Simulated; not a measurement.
# YSc4Hg2: geometry relaxation (part 1 of 2)

System: YSc4Hg2 (P6/mmm, 7 atoms in the cell).
Method: DFT PBE, scalar-relativistic, plane waves, PAW, no spin polarisation.

The structure was made by a generator, so it may or may not be a known phase.

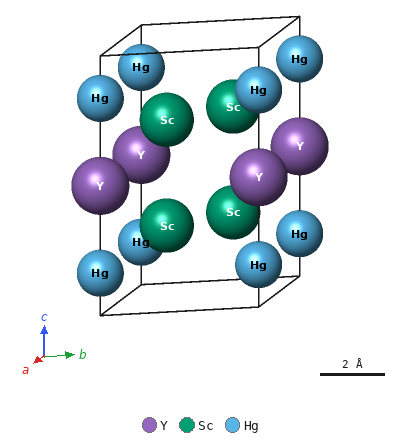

Figure 1. The input geometry (spheres-only view of the cell of the calculation, seen slightly off an axis). An atom can appear more than once, as a periodic image.

## Key numbers

| quantity | value |
| --- | --- |
| outcome | converged |
| space group (tolerance 0.01 Å) | P6/mmm (191) |
| electrons treated | 95 |
| free energy | −40018.0071 eV |
| Fermi energy | 9.565 eV |
| gap on the k-point mesh | none (metallic) |
| pressure | 0.00 GPa |
| final volume | 197.44 Å³ |
| largest force (length of the vector) at the end | 0.002 eV/Å |
| final cell | a = 5.208 Å, b = 5.208 Å, c = 8.405 Å, α = 90.00°, β = 90.00°, γ = 120.00° |
| hardware | 1 thread of AMD EPYC (Zen 5), 16 GiB of memory available, shared host |
| wall time | 50 s |
| peak memory | 0.94 GiB |

Spin–orbit coupling is left out, which matters for Hg.

## The input
```yaml
crystal:
  lattice:
    - [5.2070277783, 0.0, 0.0]
    - [-2.6035138891, 4.5094183342, 0.0]
    - [0.0, 0.0, 8.3876012781]
  atoms:
    - { symbol: "Y", position: [0.0, 0.0, 0.5] }
    - { symbol: Sc, position: [0.3333333333, 0.6666666667, 0.7036841434] }
    - { symbol: Sc, position: [0.6666666667, 0.3333333333, 0.7036841434] }
    - { symbol: Sc, position: [0.6666666667, 0.3333333333, 0.2963158566] }
    - { symbol: Sc, position: [0.3333333333, 0.6666666667, 0.2963158566] }
    - { symbol: Hg, position: [0.0, 0.0, 0.1634835174] }
    - { symbol: Hg, position: [0.0, 0.0, 0.8365164826] }
basis:
  ecutwfc: 420
kpoints:
  mp_grid: { grid: [12, 12, 6] }
hamiltonian:
  xc: pbe
scf:
  occupations: { method: gaussian, width: 0.1 }
output:
  forces: true
  stress: true
  eigenvalues: true
relax:
  adjacent_minimum: "off"
  f_tol: 0.01
  max_steps: 80
  cell: { stress_tol: 0.05 }
```

Launched with:
```bash
dft run input.yaml --threads 1 --pin off --max-ram 2560MiB --backend cpu --events-out ev --progress --plain --runs-dir out
```

## Output
```
Engine: dft, x86_64-unknown-linux-gnu
Pseudopotentials: kind: paw
Pseudopotential: Y, paw, valence charge 11, recommended cutoff 420 eV (normal), Y.paw
Pseudopotential: Sc, paw, valence charge 11, recommended cutoff 420 eV (normal), Sc.paw
Pseudopotential: Hg, paw, valence charge 20, recommended cutoff 420 eV (normal), Hg.paw
Functional definition: PBE
  parameter kappa = 0.804
  parameter beta = 0.06672455060314922
  exchange = pbe_x(kappa = kappa, mu = beta*pi^2/3)
  correlation = pbe_c(beta = beta)
Crystal: 7 atoms, lattice volume = 196.946 Å³
Basis set: ecut = 420 eV, 3851 PW (Γ), exchange–correlation on 72×72×120 points (8 copies of the dense FFT grid, shifted against one another)
Bands: 57, of which v1, the nominal top of the filled ones, is band 48 counted from 1 (47 counted from 0)
Symmetry: 24 space group operations
Space group: P6/mmm (ITA 191), of the structure as read, at distance tolerance 5.8e-5 Å
k-points: 76 of 864
Non-local potential: Y, projectors of the file, l = 0: 3, l = 1: 2, l = 2: 2, l = 3: 1
Non-local potential: Sc, projectors of the file, l = 0: 3, l = 1: 2, l = 2: 3, l = 3: 1
Non-local potential: Hg, projectors of the file, l = 0: 3, l = 1: 2, l = 2: 2, l = 3: 1
PAW form: soft (Blöchl's): semilocal exchange-correlation on the pseudo side does not see the compensation charge
PAW one-centre angular grid: Y, 590 points (default); XC on 64 Gauss nodes
PAW one-centre angular grid: Sc, 590 points (default); XC on 64 Gauss nodes
PAW one-centre angular grid: Hg, 590 points (default); XC on 64 Gauss nodes
Initial density: superposition of atomic densities (neutral atoms: chi_scale 0, normalization atom), corrected by the library's trained network
Initial wavefunctions: pseudopotential atomic-orbital guess
Functional: x = pbe(κ = 0.804, μ = 0.2195149727645171), c = pbe(β = 0.06672455060314922)
SCF iter   1: F=—  HF=-40018.013071 eV  |F-HF|=—  |Δ(HF+E_count)|=         —  Δρ=4.41e-3  dr2=7.68e-2  ethr=1.77e-3  ⟨swp⟩=8.6  Hψ=15748  notcnv=0
preconditioner: auto → LDOS  [metal: Δε(μ)=0.015 eV  Ē_g=5.506 eV  σ=0.100 eV  W_gap=0.08  n_scr=42 (ndim 8)  ℏωp=16.5 eV  f_vac=0.053  D(μ)=6.02/eV (n_scr^D=36)  β→1.0]
SCF iter   2: F=—  HF=-40018.007659 eV  |F-HF|=—  |Δ(HF+E_count)|=   5.41e-3  Δρ=1.62e-3  dr2=1.31e-2  ethr=8.08e-5  ⟨swp⟩=2.0  Hψ=6322  notcnv=0  defer=102
SCF iter   3: F=—  HF=-40018.006818 eV  |F-HF|=—  |Δ(HF+E_count)|=   8.41e-4  Δρ=6.57e-4  dr2=1.73e-3  ethr=1.37e-5  ⟨swp⟩=2.1  Hψ=6483  notcnv=0  defer=102
SCF iter   4: F=—  HF=-40018.006627 eV  |F-HF|=—  |Δ(HF+E_count)|=   1.91e-4  Δρ=2.42e-4  dr2=1.71e-4  ethr=1.82e-6  ⟨swp⟩=2.0  Hψ=6851  notcnv=0  defer=102
SCF iter   5: F=—  HF=-40018.006605 eV  |F-HF|=—  |Δ(HF+E_count)|=   2.16e-5  Δρ=5.17e-5  dr2=7.58e-6  ethr=1.80e-7  ⟨swp⟩=2.2  Hψ=6552  notcnv=0  defer=102
SCF iter   6: F=—  HF=-40018.006731 eV  |F-HF|=—  |Δ(HF+E_count)|=   1.25e-4  Δρ=2.18e-5  dr2=9.48e-7  ethr=7.98e-9  ⟨swp⟩=2.0  Hψ=7767  notcnv=0  defer=23
SCF iter   7: F=-40018.006731 eV  HF=-40018.006731 eV  |F-HF|=1.38e-8  |Δ(HF+E_count)|=   1.36e-7  Δρ=5.53e-6  dr2=5.78e-8  ethr=1.05e-10  ⟨swp⟩=9.0  Hψ=18933  notcnv=0
SCF 1 converged in 7 iterations: F = -40018.006731 eV  dr2 = 5.78e-8
  greatest PAW one-centre occupation: 1.000 electrons in one spin orbital (limit 2), on the Hg atom at site 6 (counted from 0), in its partial waves of l = 0
relax step   1: F+E_penalty+E_count = -40018.00673086 eV  Δ(F+E_penalty+E_count) = +0.000e0 eV  max|allowed force component| = 1.526e-2 eV/Å  Δτ_max = 0.0000 Å  P = +0.088 GPa  Ω = 196.946 Å³  (7 SCF iters, dr2 threshold 1.00e-7 eV, accepted)
Crystal: 7 atoms, lattice volume = 197.540 Å³
Basis set: ecut = 420 eV, 3875 PW (Γ), exchange–correlation on 72×72×120 points (8 copies of the dense FFT grid, shifted against one another)
Initial density: handed on by an earlier stage of this run
Initial wavefunctions: those handed on with the density
iter 1 solved again at ethr=1.29e-6 eV; its pass at ethr=3.10e-3 eV (dr2=1.22e-3 eV) is discarded
SCF iter   1: F=—  HF=-40018.007109 eV  |F-HF|=—  |Δ(HF+E_count)|=         —  Δρ=5.08e-4  dr2=1.37e-3  ethr=1.29e-6  ⟨swp⟩=2.3  Hψ=19761  notcnv=0
preconditioner: auto → LDOS  [metal: Δε(μ)=0.002 eV  Ē_g=5.438 eV  σ=0.100 eV  W_gap=0.01  n_scr=42 (ndim 8)  ℏωp=16.5 eV  f_vac=0.052  D(μ)=6.31/eV (n_scr^D=36)  β→1.0]
SCF iter   2: F=—  HF=-40018.007025 eV  |F-HF|=—  |Δ(HF+E_count)|=   8.41e-5  Δρ=4.76e-4  dr2=6.73e-4  ethr=1.29e-6  ⟨swp⟩=2.0  Hψ=7805  notcnv=0
SCF iter   3: F=—  HF=-40018.006826 eV  |F-HF|=—  |Δ(HF+E_count)|=   1.99e-4  Δρ=6.07e-5  dr2=1.83e-5  ethr=7.08e-7  ⟨swp⟩=2.0  Hψ=7748  notcnv=0
SCF iter   4: F=—  HF=-40018.006933 eV  |F-HF|=—  |Δ(HF+E_count)|=   1.07e-4  Δρ=1.41e-5  dr2=5.62e-7  ethr=1.93e-8  ⟨swp⟩=2.0  Hψ=5816  notcnv=0
SCF iter   5: F=—  HF=-40018.006933 eV  |F-HF|=—  |Δ(HF+E_count)|=   2.01e-7  Δρ=5.66e-6  dr2=1.09e-7  ethr=1.11e-10  ⟨swp⟩=6.0  Hψ=15815  notcnv=0
SCF iter   6: F=-40018.006933 eV  HF=-40018.006933 eV  |F-HF|=1.92e-9  |Δ(HF+E_count)|=   1.19e-8  Δρ=1.70e-6  dr2=6.67e-9  ethr=1.11e-10  ⟨swp⟩=4.4  Hψ=14001  notcnv=0
SCF 2 converged in 6 iterations: F = -40018.006933 eV  dr2 = 6.67e-9
relax step   2: F+E_penalty+E_count = -40018.00693321 eV  Δ(F+E_penalty+E_count) = -2.023e-4 eV  max|allowed force component| = 1.251e-2 eV/Å  Δτ_max = 0.0061 Å  P = -0.024 GPa  Ω = 197.540 Å³  energy of the carried Pulay correction = -9.881e-5 eV  (6 SCF iters, dr2 threshold 1.05e-7 eV, accepted)
Crystal: 7 atoms, lattice volume = 197.441 Å³
iter 1 solved again at ethr=2.99e-7 eV; its pass at ethr=3.10e-3 eV (dr2=2.84e-4 eV) is discarded
SCF iter   1: F=—  HF=-40018.006940 eV  |F-HF|=—  |Δ(HF+E_count)|=         —  Δρ=1.29e-4  dr2=3.00e-4  ethr=2.99e-7  ⟨swp⟩=2.6  Hψ=19312  notcnv=0
preconditioner: auto → LDOS  [metal: Δε(μ)=0.002 eV  Ē_g=5.425 eV  σ=0.100 eV  W_gap=0.01  n_scr=42 (ndim 8)  ℏωp=16.5 eV  f_vac=0.052  D(μ)=6.35/eV (n_scr^D=36)  β→1.0]
SCF iter   2: F=—  HF=-40018.006928 eV  |F-HF|=—  |Δ(HF+E_count)|=   1.22e-5  Δρ=1.26e-4  dr2=8.83e-5  ethr=2.99e-7  ⟨swp⟩=2.0  Hψ=5830  notcnv=0
SCF iter   3: F=—  HF=-40018.006873 eV  |F-HF|=—  |Δ(HF+E_count)|=   5.53e-5  Δρ=2.21e-5  dr2=2.13e-6  ethr=9.29e-8  ⟨swp⟩=2.0  Hψ=7793  notcnv=0
SCF iter   4: F=—  HF=-40018.007003 eV  |F-HF|=—  |Δ(HF+E_count)|=   1.30e-4  Δρ=6.23e-6  dr2=1.18e-7  ethr=2.24e-9  ⟨swp⟩=2.0  Hψ=5786  notcnv=0
SCF iter   5: F=-40018.007003 eV  HF=-40018.007003 eV  |F-HF|=1.03e-8  |Δ(HF+E_count)|=   1.36e-8  Δρ=2.90e-6  dr2=1.59e-8  ethr=2.14e-11  ⟨swp⟩=4.9  Hψ=13819  notcnv=0
SCF 3 converged in 5 iterations: F = -40018.007003 eV  dr2 = 1.59e-8
relax step   3: F+E_penalty+E_count = -40018.00700334 eV  Δ(F+E_penalty+E_count) = -7.014e-5 eV  max|allowed force component| = 2.337e-3 eV/Å  Δτ_max = 0.0009 Å  P = +0.002 GPa  Ω = 197.441 Å³  energy of the carried Pulay correction = -8.240e-5 eV  (5 SCF iters, dr2 threshold 2.03e-8 eV, accepted)
Initial wavefunctions: pseudopotential atomic-orbital guess (no wavefunctions were taken with the density)
iter 1 solved again at ethr=7.52e-7 eV; its pass at ethr=3.10e-3 eV (dr2=7.14e-4 eV) is discarded
SCF iter   1: F=—  HF=-40018.006889 eV  |F-HF|=—  |Δ(HF+E_count)|=         —  Δρ=6.04e-5  dr2=1.69e-7  ethr=7.52e-7  ⟨swp⟩=3.8  Hψ=28105  notcnv=0
eigensolver tolerance schedule: the retry pair's looser diagonalisation over-reported the residual by 4231.52 of it (diagonalisation noise at an unbounded share of the residual, at the tolerance the schedule requests for it); recorded, not acted on — ethr = c·dr2/N_el stays at c = 1.0e-1
preconditioner: auto → LDOS  [metal: Δε(μ)=0.002 eV  Ē_g=5.428 eV  σ=0.100 eV  W_gap=0.01  n_scr=42 (ndim 8)  ℏωp=16.5 eV  f_vac=0.052  D(μ)=6.35/eV (n_scr^D=36)  β→1.0]
SCF iter   2: F=—  HF=-40018.007094 eV  |F-HF|=—  |Δ(HF+E_count)|=   2.05e-4  Δρ=2.20e-6  dr2=1.31e-8  ethr=1.78e-10  ⟨swp⟩=3.2  Hψ=8243  notcnv=0
SCF iter   3: F=—  HF=-40018.007094 eV  |F-HF|=—  |Δ(HF+E_count)|=   1.09e-9  Δρ=1.78e-6  dr2=5.77e-9  ethr=1.38e-11  ⟨swp⟩=2.2  Hψ=7906  notcnv=0
SCF iter   4: F=—  HF=-40018.007094 eV  |F-HF|=—  |Δ(HF+E_count)|=   1.21e-9  Δρ=4.19e-7  dr2=3.35e-10  ethr=6.07e-12  ⟨swp⟩=2.0  Hψ=7079  notcnv=0
SCF iter   5: F=-40018.007094 eV  HF=-40018.007094 eV  |F-HF|=2.91e-11  |Δ(HF+E_count)|=  4.37e-11  Δρ=1.60e-7  dr2=4.70e-11  ethr=1.00e-12  ⟨swp⟩=5.0  Hψ=13624  notcnv=0
SCF 4 converged in 5 iterations: F = -40018.007094 eV  dr2 = 4.70e-11
relax step   4: F+E_penalty+E_count = -40018.00709437 eV  Δ(F+E_penalty+E_count) = -9.103e-5 eV  max|allowed force component| = 2.356e-3 eV/Å  Δτ_max = 0.0000 Å  P = +0.002 GPa  Ω = 197.441 Å³  stress off target by 6.51e-3 GPa  SCF on the basis re-selected at this cell (its energy is not comparable with the rows above)  (5 SCF iters)
```

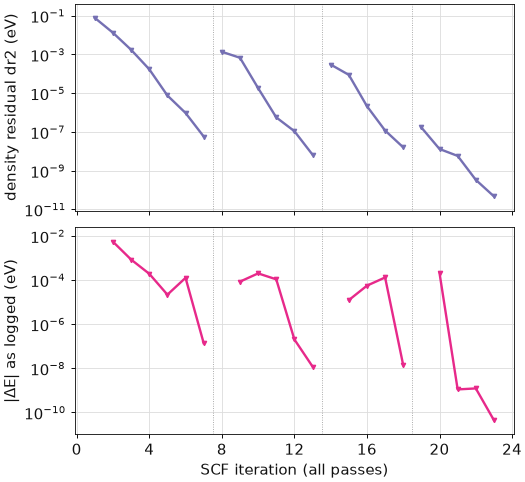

Figure 2. Convergence of the self-consistent field: density residual dr2 and size of the energy change against the SCF iteration. The dotted lines part the SCF passes of the relaxation: geometry steps, rejected trials and re-solves on a re-selected basis. The passes take 7, 6, 5 and 5 iterations.

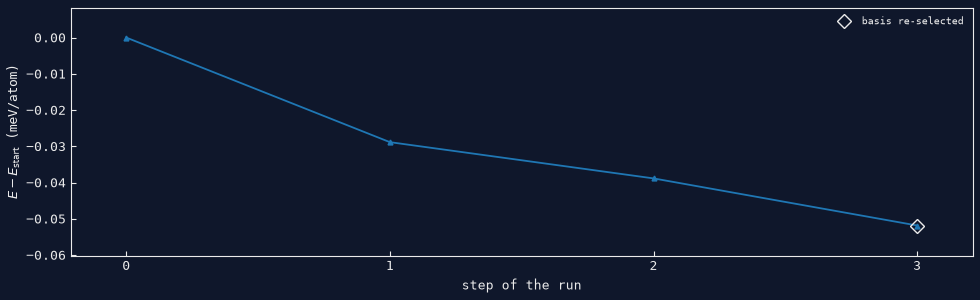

Figure 3. Progress of the relaxation, step by step (the first geometry is step 0 here and step 1 in the log). Over 2 geometry steps the energy falls by next to nothing (0.0 meV per atom). The largest force component goes from 0.015 to 0.0024 eV/Å. Pressure: 0.09 GPa at the start and 0.00 GPa at the end. The largest moves relative to the cell, 0.006 Å, are those of Sc2, Sc3, Sc4 and Sc5. Largest moves by element: Sc 0.006 Å, Hg 0.002 Å. Y stays in place. A last SCF at the same geometry on a re-selected plane-wave basis shifts the energy by next to nothing (0.0 meV per atom). (Atoms are counted from 1 in the order of the input.)
